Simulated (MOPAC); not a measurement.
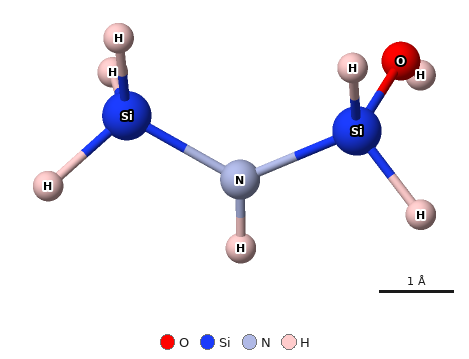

The structure (ball-and-stick view, seen at an oblique angle).

## Frequency calculation, with input and output: Si$_{2}$NH$_{7}$O (part 1 of 3)

- system: Si$_{2}$NH$_{7}$O, SMILES O[SiH2]N[SiH3]
- method: PM7, closed shell, dispersion built in (MOPAC 23.2.5)

The geometry was optimised with PM7.

### Output
```
MOPAC v23.2.5
PM7 CALCULATION RESULTS

 *  PM7        - The PM7 Hamiltonian to be used
 *  FORCE      - FORCE CALCULATION SPECIFIED
 *  THREADS=1  - MULTI-THREADING NOT USED
 *  AUX        - OUTPUT AUXILIARY INFORMATION
 *  THERMO     - THERMODYNAMIC QUANTITIES TO BE CALCULATED
PM7 THERMO FORCE AUX(PRECISION=6) T=10M THREADS=1
 PM7 frequencies

   ATOM   CHEMICAL          X               Y               Z
  NUMBER   SYMBOL      (ANGSTROMS)     (ANGSTROMS)     (ANGSTROMS)

     1       O         -0.48482600  *   1.59290600  *  -1.53133500  *
     2      Si         -0.20200600  *   1.43346900  *   0.02970900  *
     3       N          0.57583700  *  -0.10031200  *   0.47062100  *
     4      Si         -0.10549600  *  -1.74890800  *   0.37650200  *
     5       H          0.12051600  *   1.65489000  *  -2.26427900  *
     6       H         -1.52875200  *   1.54698800  *   0.62692400  *
     7       H          0.68422100  *   2.49144200  *   0.50615500  *
     8       H          1.61036100  *  -0.06645500  *   0.53825300  *
     9       H          0.02377100  *  -2.34788200  *  -0.94961600  *
    10       H         -1.51668000  *  -1.76070500  *   0.74077300  *
    11       H          0.63656000  *  -2.59145300  *   1.30744100  *

          CARTESIAN COORDINATES

    NO.       ATOM           X           Y           Z

     1         O         -0.4848      1.5929     -1.5313
     2        Si         -0.2020      1.4335      0.0297
     3         N          0.5758     -0.1003      0.4706
     4        Si         -0.1055     -1.7489      0.3765
     5         H          0.1205      1.6549     -2.2643
     6         H         -1.5288      1.5470      0.6269
     7         H          0.6842      2.4914      0.5062
     8         H          1.6104     -0.0665      0.5383
     9         H          0.0238     -2.3479     -0.9496
    10         H         -1.5167     -1.7607      0.7408
    11         H          0.6366     -2.5915      1.3074

           Empirical Formula: H7 N O Si2  =    11 atoms

      MOLECULAR POINT GROUP   :   C1

      RHF CALCULATION, NO. OF DOUBLY OCCUPIED LEVELS = 13

          HEAT OF FORMATION =    -102.573856 KCALS/MOLE

          CARTESIAN COORDINATE DERIVATIVES

   NUMBER  ATOM         X            Y            Z

     1       O      0.002254     0.000097    -0.002327
     2      Si      0.000969    -0.000991     0.002186
     3       N      0.000037    -0.001578    -0.000351
     4      Si      0.001174     0.001414    -0.002510
     5       H     -0.002256     0.000846     0.001990
     6       H      0.000675     0.002595     0.000575
     7       H      0.000029    -0.000063     0.000520
     8       H     -0.000309    -0.002121     0.000869
     9       H      0.001454     0.000484    -0.001090
    10       H     -0.000841     0.002011    -0.000127
    11       H     -0.003187    -0.002696     0.000262

 DIPOLE           X         Y         Z       TOTAL
 POINT-CHG.     1.265     0.548     0.394     1.433
 HYBRID        -1.014     0.473     1.181     1.627
 SUM            0.251     1.021     1.575     1.893

          GRADIENT NORM =   0.00884

          MOLECULAR WEIGHT =   93.23

          ROTATIONAL CONSTANTS IN CM(-1)

          A =    0.34549008   B =    0.06916718   C =    0.06305140

           PRINCIPAL MOMENTS OF INERTIA IN UNITS OF 10**(-40)*GRAM-CM**2

          A =       81.0233   B =      404.7115   C =      443.9672

          ORIENTATION OF MOLECULE IN FORCE CALCULATION

    NO.       ATOM         X         Y         Z

     1          O      -1.6507   -1.2161    0.4274
     2         Si      -0.0562   -1.2161    0.4274
     3          N       0.6668    0.4054    0.4274
     4         Si       0.6186    1.6339   -0.8686
     5          H      -2.2671   -0.9088    1.0854
     6          H       0.2818   -1.9482   -0.7890
     7          H       0.4616   -1.8931    1.6128
     8          H       0.9131    0.7782    1.3635
     9          H      -0.5969    2.4439   -0.8459
    10          H       0.7261    1.0192   -2.1857
    11          H       1.7460    2.5373   -0.6682

    FIRST DERIVATIVES WILL BE USED IN THE CALCULATION OF SECOND DERIVATIVES

          ESTIMATED TIME TO COMPLETE CALCULATION =        0.52 SECONDS

    FOR POINT-GROUP C1   THERE ARE   1 UNIQUE SYMMETRY FUNCTIONS.

 STEP:   1 TIME =     0.00 SECS, INTEGRAL =      0.00 TIME LEFT:    599.99
 STEP:   2 TIME =     0.01 SECS, INTEGRAL =      0.01 TIME LEFT:    599.98
 STEP:   3 TIME =     0.00 SECS, INTEGRAL =      0.02 TIME LEFT:    599.98
 STEP:   4 TIME =     0.00 SECS, INTEGRAL =      0.02 TIME LEFT:    599.97
 STEP:   5 TIME =     0.01 SECS, INTEGRAL =      0.03 TIME LEFT:    599.96
 STEP:   6 TIME =     0.00 SECS, INTEGRAL =      0.03 TIME LEFT:    599.96
 STEP:   7 TIME =     0.00 SECS, INTEGRAL =      0.04 TIME LEFT:    599.96
 STEP:   8 TIME =     0.01 SECS, INTEGRAL =      0.04 TIME LEFT:    599.95
 STEP:   9 TIME =     0.00 SECS, INTEGRAL =      0.05 TIME LEFT:    599.95
 STEP:  10 TIME =     0.01 SECS, INTEGRAL =      0.05 TIME LEFT:    599.94
 STEP:  11 TIME =     0.00 SECS, INTEGRAL =      0.06 TIME LEFT:    599.93
 STEP:  12 TIME =     0.00 SECS, INTEGRAL =      0.06 TIME LEFT:    599.93
 STEP:  13 TIME =     0.00 SECS, INTEGRAL =      0.07 TIME LEFT:    599.93
 STEP:  14 TIME =     0.01 SECS, INTEGRAL =      0.07 TIME LEFT:    599.92
 STEP:  15 TIME =     0.00 SECS, INTEGRAL =      0.08 TIME LEFT:    599.91
 STEP:  16 TIME =     0.01 SECS, INTEGRAL =      0.09 TIME LEFT:    599.91
 STEP:  17 TIME =     0.00 SECS, INTEGRAL =      0.09 TIME LEFT:    599.90
 STEP:  18 TIME =     0.00 SECS, INTEGRAL =      0.09 TIME LEFT:    599.90
 STEP:  19 TIME =     0.00 SECS, INTEGRAL =      0.10 TIME LEFT:    599.89
 STEP:  20 TIME =     0.01 SECS, INTEGRAL =      0.11 TIME LEFT:    599.89
 STEP:  21 TIME =     0.00 SECS, INTEGRAL =      0.11 TIME LEFT:    599.88
 STEP:  22 TIME =     0.00 SECS, INTEGRAL =      0.11 TIME LEFT:    599.88
 STEP:  23 TIME =     0.00 SECS, INTEGRAL =      0.12 TIME LEFT:    599.88
 STEP:  24 TIME =     0.01 SECS, INTEGRAL =      0.12 TIME LEFT:    599.87
 STEP:  25 TIME =     0.00 SECS, INTEGRAL =      0.13 TIME LEFT:    599.86
 STEP:  26 TIME =     0.00 SECS, INTEGRAL =      0.13 TIME LEFT:    599.86
 STEP:  27 TIME =     0.01 SECS, INTEGRAL =      0.14 TIME LEFT:    599.85
 STEP:  28 TIME =     0.00 SECS, INTEGRAL =      0.14 TIME LEFT:    599.85
 STEP:  29 TIME =     0.00 SECS, INTEGRAL =      0.15 TIME LEFT:    599.84
 STEP:  30 TIME =     0.00 SECS, INTEGRAL =      0.15 TIME LEFT:    599.84
 STEP:  31 TIME =     0.01 SECS, INTEGRAL =      0.16 TIME LEFT:    599.83
 STEP:  32 TIME =     0.00 SECS, INTEGRAL =      0.16 TIME LEFT:    599.83
 STEP:  33 TIME =     0.00 SECS, INTEGRAL =      0.17 TIME LEFT:    599.82

(To convert to Hartree/Bohr^2, multiply by (10^(-21) x N x a0^2)/(4.184 x 627.51) =  0.0642)

           FORCE MATRIX IN MILLIDYNES/ANGSTROM

                  O  1      Si  2       N  3      Si  4       H  5       H  6
 ------------------------------------------------------------------------------
     O    1   6.999538
    Si    2   3.711730   9.969599
     N    3   0.435023   3.205845   8.906927
    Si    4   0.110886   0.545892   3.244221   8.859389
     H    5   3.678702   0.868145   0.100744   0.038242   4.320587
     H    6   0.250810   2.885629   0.234703   0.035744   0.042052   3.115241
     H    7   0.274776   2.869196   0.284457   0.027508   0.033911   0.141912
     H    8   0.057180   0.598746   3.564936   0.578964   0.025250   0.039188
     H    9   0.013769   0.031635   0.264879   2.840384   0.006348   0.003435
     H   10   0.011910   0.028498   0.247194   2.890978   0.003724   0.004530
     H   11   0.014547   0.020515   0.277318   2.872845   0.003565   0.003298

                  H  7       H  8       H  9       H 10       H 11
 ------------------------------------------------------------------
     H    7   3.110233
     H    8   0.021925   4.207416
     H    9   0.002778   0.011680   3.057511
     H   10   0.003620   0.032981   0.179549   3.087337
     H   11   0.002811   0.017516   0.186898   0.170885   3.084816

          HEAT OF FORMATION =    -102.573856 KCALS/MOLE

          ZERO POINT ENERGY      42.924 KCAL/MOL

           NORMAL COORDINATE ANALYSIS (Total motion = 1 Angstrom)

   Root No.       1         2         3         4         5         6         7         8

                 1 A       2 A       3 A       4 A       5 A       6 A       7 A       8 A

                  57.5      84.3     212.3     268.8     317.4     436.8     593.0     625.4

   x  O    1   -0.0047    0.0086    0.0155    0.0264    0.0130    0.0096    0.0080    0.0154
   y  O    1    0.0046    0.0676    0.0500    0.0321    0.0656    0.0136    0.0004   -0.0003
   z  O    1    0.0300   -0.0551   -0.0050    0.0205   -0.0103   -0.0172    0.0186   -0.0041
   x Si    2   -0.0046    0.0090    0.0160    0.0236    0.0133    0.0049    0.0039    0.0028
   y Si    2   -0.0011   -0.0058    0.0131   -0.0384   -0.0422    0.0019    0.0326    0.0261
   z Si    2   -0.0135    0.0206   -0.0294   -0.0107    0.0173    0.0072   -0.0413    0.0137
   x  N    3    0.0008    0.0693   -0.0129   -0.0837   -0.0393   -0.0627   -0.0185   -0.0107
   y  N    3   -0.0029   -0.0311    0.0212    0.0077   -0.0175    0.0163   -0.0026   -0.0167
   z  N    3   -0.0037   -0.0048    0.0634    0.0048   -0.0326    0.0100   -0.0241   -0.0217
   x Si    4    0.0065   -0.0435   -0.0147   -0.0014    0.0013    0.0002   -0.0033   -0.0076
   y Si    4    0.0005   -0.0170   -0.0446    0.0020    0.0205   -0.0067   -0.0312   -0.0252
   z Si    4   -0.0012    0.0111    0.0038    0.0024   -0.0049    0.0013    0.0263   -0.0016
   x  H    5    0.0136   -0.0076    0.0314    0.0676    0.0206    0.0140    0.0480   -0.0347
   y  H    5   -0.0156    0.1164   -0.0930    0.4976   -0.2463   -0.1224   -0.0153    0.0016
   z  H    5    0.0561   -0.0926    0.0755   -0.1564    0.1412    0.0569    0.0659   -0.0592
   x  H    6   -0.0364    0.0289    0.0000    0.0012    0.0369   -0.0333    0.1127   -0.0416
   y  H    6    0.0224   -0.0600    0.1091   -0.0660   -0.0807    0.0021   -0.2049    0.1029
   z  H    6   -0.0363    0.0583   -0.0919    0.0019    0.0498   -0.0075    0.1398   -0.0494
   x  H    7    0.0215   -0.0625    0.0275    0.0455   -0.0204    0.0592   -0.0698    0.0622
   y  H    7   -0.0243    0.0141   -0.0840   -0.0263    0.0018   -0.0187    0.2926   -0.0460
   z  H    7   -0.0381    0.0625   -0.0909   -0.0131    0.0559   -0.0303    0.1490   -0.0557
   x  H    8   -0.0196    0.1240   -0.1196   -0.0470   -0.1662    0.4703   -0.0066   -0.0415
   y  H    8   -0.0038   -0.0393    0.0493   -0.0137    0.0239   -0.1378   -0.0276    0.0308
   z  H    8    0.0020   -0.0166    0.0770    0.0023   -0.0101   -0.0817   -0.0102   -0.0247
   x  H    9   -0.0983   -0.1090   -0.0028    0.0198    0.0255    0.0161    0.0126    0.0385
   y  H    9   -0.1517   -0.1149   -0.0258    0.0348    0.0559    0.0189   -0.0061    0.0420
   z  H    9   -0.1677    0.0194   -0.0259   -0.0343    0.0036   -0.0686    0.0266    0.0954
   x  H   10    0.2610    0.0038   -0.0403    0.0221    0.0163    0.0348    0.0093    0.0333
   y  H   10    0.0198    0.0075   -0.1205    0.0004    0.0667   -0.0137    0.0036    0.1838
   z  H   10    0.0102    0.0031    0.0364    0.0051   -0.0235    0.0046    0.0110   -0.0907
   x  H   11   -0.1332   -0.1166   -0.0005    0.0180    0.0207    0.0190    0.0058    0.0206
   y  H   11    0.1384    0.0709   -0.0456   -0.0291   -0.0151   -0.0365   -0.0509   -0.1008
   z  H   11    0.1587    0.0227   -0.0700    0.0353    0.0558    0.0253    0.0733    0.2136

   Root No.       9        10        11        12        13        14        15        16

                 9 A      10 A      11 A      12 A      13 A      14 A      15 A      16 A

                 678.6     724.1     777.9     805.4     815.7     844.9     851.0     860.8

   x  O    1   -0.0036    0.0257    0.0592   -0.0223   -0.0526   -0.0030   -0.0013    0.0028
   y  O    1    0.0021    0.0053    0.0061   -0.0046   -0.0020   -0.0026    0.0088    0.0044
   z  O    1   -0.0006   -0.0071    0.0250   -0.0116   -0.0094   -0.0007    0.0019    0.0023
   x Si    2    0.0011   -0.0093   -0.0238    0.0266    0.0185    0.0067   -0.0198   -0.0075
   y Si    2   -0.0007    0.0115    0.0063   -0.0026    0.0159    0.0083   -0.0246   -0.0052
   z Si    2   -0.0015    0.0093   -0.0019    0.0090    0.0113    0.0009   -0.0013   -0.0008
   x  N    3   -0.0346   -0.0138   -0.0169   -0.0141   -0.0119   -0.0055    0.0134   -0.0001
   y  N    3    0.0099   -0.0095   -0.0186   -0.0074   -0.0090   -0.0057    0.0134   -0.0069
   z  N    3    0.0134   -0.0364   -0.0270   -0.0318   -0.0485   -0.0044    0.0088    0.0036
   x Si    4    0.0291    0.0071    0.0037    0.0026    0.0041   -0.0154   -0.0027   -0.0039
   y Si    4   -0.0090   -0.0036    0.0013   -0.0036   -0.0064   -0.0000   -0.0076    0.0144
   z Si    4   -0.0107    0.0207    0.0101    0.0136    0.0192    0.0068    0.0047   -0.0190
   x  H    5    0.0180   -0.0683   -0.0854    0.0665    0.0760    0.0087   -0.0266   -0.0151
   y  H    5   -0.0055   -0.0416   -0.0437    0.0414    0.0624    0.0028    0.0023   -0.0037
   z  H    5    0.0269   -0.0859   -0.1203    0.0681    0.1053    0.0089   -0.0195   -0.0152
   x  H    6    0.0189   -0.1598    0.1856   -0.1667    0.2687   -0.0360    0.1779    0.0872
   y  H    6   -0.0030   -0.0588    0.1520    0.2431    0.0579   -0.0432    0.1603    0.0695
   z  H    6    0.0056    0.0048   -0.0329   -0.1896    0.0544    0.0191   -0.0550   -0.0182
   x  H    7   -0.0148    0.2152   -0.2154   -0.1285    0.0951   -0.0508    0.2170    0.0753
   y  H    7   -0.0005    0.0501   -0.0887    0.1589   -0.1417   -0.0607    0.2122    0.0735
   z  H    7    0.0059   -0.0666    0.0280    0.1613   -0.1124   -0.0132    0.0306    0.0081
   x  H    8    0.0183   -0.0656    0.0162   -0.0113   -0.0164   -0.0094    0.0176    0.0157
   y  H    8    0.0054   -0.0122   -0.0314   -0.0011    0.0077   -0.0054    0.0056   -0.0122
   z  H    8   -0.0017   -0.0133   -0.0275   -0.0281   -0.0439   -0.0011    0.0062   -0.0029
   x  H    9   -0.1198   -0.0289   -0.0176   -0.0204   -0.0187   -0.0053    0.0269   -0.0313
   y  H    9   -0.2282   -0.0552   -0.0277   -0.0379   -0.0375   -0.0055    0.0392   -0.0454
   z  H    9    0.3042   -0.0160   -0.0441   -0.0143   -0.0343    0.1281   -0.0469    0.2437
   x  H   10   -0.1088   -0.0293   -0.0227   -0.0115   -0.0332    0.3496    0.0498    0.1057
   y  H   10    0.1493   -0.1043   -0.0385   -0.0559   -0.0636    0.0856    0.1366   -0.2392
   z  H   10   -0.0911    0.0618    0.0234    0.0348    0.0399   -0.0066   -0.0595    0.1135
   x  H   11   -0.1149   -0.0196   -0.0056    0.0073   -0.0007    0.1091    0.0004    0.0368
   y  H   11    0.1800    0.0529    0.0288   -0.0004    0.0089   -0.0823    0.0161   -0.0715
   z  H   11   -0.0872   -0.1031   -0.0767   -0.0386   -0.0347   -0.2758   -0.1007    0.1359

   Root No.      17        18        19        20        21        22        23        24

                17 A      18 A      19 A      20 A      21 A      22 A      23 A      24 A

                 874.8     956.4     965.9    1284.6    2291.7    2303.3    2311.0    2312.0

   x  O    1   -0.0016    0.0786    0.0174    0.0000    0.0000   -0.0000   -0.0001   -0.0000
   y  O    1   -0.0014   -0.0218   -0.0035    0.0010    0.0000   -0.0000    0.0001    0.0000
   z  O    1   -0.0006   -0.0470   -0.0051    0.0023    0.0000    0.0000   -0.0005   -0.0001
   x Si    2    0.0013   -0.0598   -0.0251   -0.0000    0.0000    0.0000   -0.0033   -0.0004
   y Si    2   -0.0015    0.0144   -0.0363    0.0016   -0.0002    0.0004    0.0025   -0.0001
   z Si    2    0.0014    0.0160    0.0015   -0.0105    0.0000    0.0011   -0.0199   -0.0055
   x  N    3   -0.0008    0.0008    0.0299   -0.0147   -0.0005   -0.0003   -0.0000    0.0002
   y  N    3    0.0106   -0.0325    0.1318   -0.0691    0.0005   -0.0006    0.0003    0.0008
   z  N    3   -0.0133    0.0103   -0.0574    0.0317   -0.0000    0.0002   -0.0003   -0.0003
   x Si    4   -0.0020   -0.0009   -0.0000    0.0021   -0.0231   -0.0091   -0.0014    0.0030
   y Si    4   -0.0206    0.0067   -0.0242    0.0085    0.0087   -0.0165   -0.0023    0.0048
   z Si    4    0.0002   -0.0062    0.0268    0.0054    0.0041   -0.0158    0.0022   -0.0081
   x  H    5    0.0058    0.4670    0.0478   -0.0088   -0.0001   -0.0002   -0.0003    0.0001
   y  H    5    0.0037    0.1598    0.0069   -0.0019    0.0001    0.0003   -0.0012   -0.0006
   z  H    5    0.0066    0.3604    0.0381   -0.0100    0.0002    0.0004   -0.0021   -0.0010
   x  H    6   -0.0094   -0.0264   -0.0455   -0.0026   -0.0008    0.0062   -0.0650   -0.0237
   y  H    6    0.0057    0.0331   -0.0358   -0.0246    0.0022   -0.0124    0.1357    0.0500
   z  H    6   -0.0067    0.0152   -0.0061    0.0012    0.0039   -0.0205    0.2126    0.0802
   x  H    7   -0.0322    0.0313   -0.0704    0.0175   -0.0018   -0.0056    0.1587    0.0344
   y  H    7   -0.0279    0.0025   -0.0920    0.0360    0.0022    0.0077   -0.2111   -0.0469
   z  H    7    0.0001   -0.0284   -0.0162    0.0039   -0.0042   -0.0124    0.3593    0.0777
   x  H    8    0.0127   -0.0437    0.0433    0.1415   -0.0004    0.0005    0.0009   -0.0007
   y  H    8    0.0096   -0.0196    0.2169    0.6421   -0.0008   -0.0044    0.0004   -0.0035
   z  H    8   -0.0144    0.0159   -0.0957   -0.2910   -0.0009   -0.0033   -0.0042   -0.0043
   x  H    9    0.2094    0.0062   -0.0348    0.0052    0.4932   -0.0477   -0.0527    0.1563
   y  H    9    0.3027    0.0169   -0.0756    0.0087   -0.3309    0.0182    0.0334   -0.1007
   z  H    9    0.1309   -0.0145    0.0693   -0.0268   -0.0094   -0.0081    0.0019   -0.0067
   x  H   10    0.0927    0.0023    0.0177    0.0005   -0.0017   -0.0377    0.0061   -0.0223
   y  H   10   -0.0758    0.0012   -0.0215   -0.0202   -0.0611    0.1804   -0.0384    0.1347
   z  H   10    0.0420   -0.0033    0.0280    0.0222   -0.1384    0.3959   -0.0792    0.2821
   x  H   11   -0.2242   -0.0058    0.0502   -0.0061    0.1598    0.3421    0.0864   -0.2189
   y  H   11    0.2732    0.0140   -0.0920    0.0242    0.1438    0.2693    0.0686   -0.1745
   z  H   11   -0.0111   -0.0170    0.0750   -0.0349    0.0337    0.0541    0.0163   -0.0419

   Root No.      25        26        27

                25 A      26 A      27 A

                2315.9    2701.9    2754.3
```

Cost: the MOPAC run behind this (11 atoms in its input) took 0.2 s (wall time) on one thread of Intel Xeon 6975P-C (Granite Rapids). Command: `mopac input.mop`. The host was shared with other jobs, which can slow a run.
